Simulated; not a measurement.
**Run report: AlGa₃O₆, geometry relaxation**

- system: AlGa₃O₆ (P1, 10 atoms in the cell)
- method: DFT, PBE, plane waves, PAW

The structure was made by a generator, so it may or may not be a known phase.

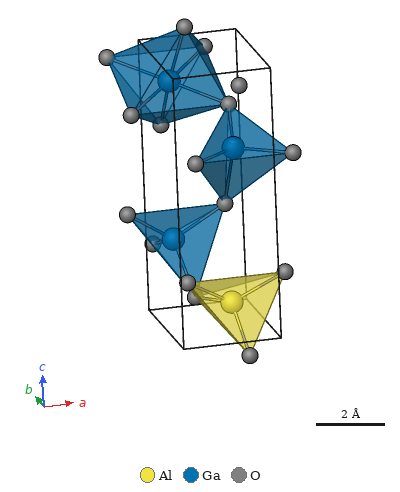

*The input geometry (polyhedral view of the cell of the calculation, seen slightly off an axis; polyhedra are completed across the faces of the cell). An atom can appear more than once, as a periodic image.*

## The input
```yaml
crystal:
  lattice:
    - [3.0539697, 0.0, 0.0]
    - [0.5837532, 4.9208499, 0.0]
    - [0.4453913, 1.5102693, 7.8718547]
  atoms:
    - { symbol: Al, position: [0.622723, 0.332261, 0.100436] }
    - { symbol: Ga, position: [0.285872, 0.960183, 0.842145] }
    - { symbol: Ga, position: [0.211925, 0.802003, 0.282999] }
    - { symbol: Ga, position: [0.75208, 0.481386, 0.645361] }
    - { symbol: O, position: [0.716102, 0.696669, 0.408791] }
    - { symbol: O, position: [0.369294, 0.678877, 0.079226] }
    - { symbol: O, position: [0.290461, 0.274349, 0.634171] }
    - { symbol: O, position: [0.817823, 0.762754, 0.762772] }
    - { symbol: O, position: [0.733647, 0.177557, 0.920165] }
    - { symbol: O, position: [0.131473, 0.190662, 0.212235] }
basis:
  ecutwfc: 420
kpoints:
  mp_grid: { grid: [10, 6, 4] }
hamiltonian:
  xc: pbe
scf:
  occupations: { method: fermi_dirac, width: 0.3 }
  n_extra_bands: 0
  max_iter: 60
output:
  forces: true
  eigenvalues: true
  stress: true
relax:
  adjacent_minimum: "off"
  f_tol: 0.001
  max_steps: 60
  cell: { stress_tol: 0.01 }
```

Machine: 4 threads of Intel Xeon (Granite Rapids), 192 GiB of memory available, shared host.

Launched with:
```bash
dft run input.yaml --threads 4 --pin off --max-ram 8192MiB --backend cpu --events-out ev --progress --plain --runs-dir out
```

## What the program printed
```
Error: inconsistent input (scf.n_extra_bands, scf.occupations.method): n_bands = 39 leaves no empty band above the 39 bands per channel that the deck's 78 electrons occupy, and the occupations search for the Fermi level (a smearing at a finite width, or tetrahedra): a level found among occupied bands alone can fill a metal as an insulator; raise scf.n_extra_bands until at least 40 bands are solved (omitted, it auto-derives to 52) (see scf.n_extra_bands in the input reference)
```

## Outcome

- outcome: refused by the program
- space group (tolerance 0.01 Å): P1 (1)

This input holds a deliberate fault: too few bands (`scf.n_extra_bands` and `scf.occupations`). Smearing needs empty bands above the Fermi level. The program refused the input: “inconsistent input (scf.n_extra_bands, scf.occupations.method): n_bands = 39 leaves no empty band above the 39 bands per channel that the deck's 78 electrons occupy, and the occupations search for the Fermi level (a smearing at a finite width, or tetrahedra): a level found among occupied bands alone can fill a metal as an insulator …”

Cost: the run behind this (10 atoms in its input) lasted 0.05 s of wall time on 4 threads of Intel Xeon 6975P-C (Granite Rapids). The machine was shared, and the program was a development build.
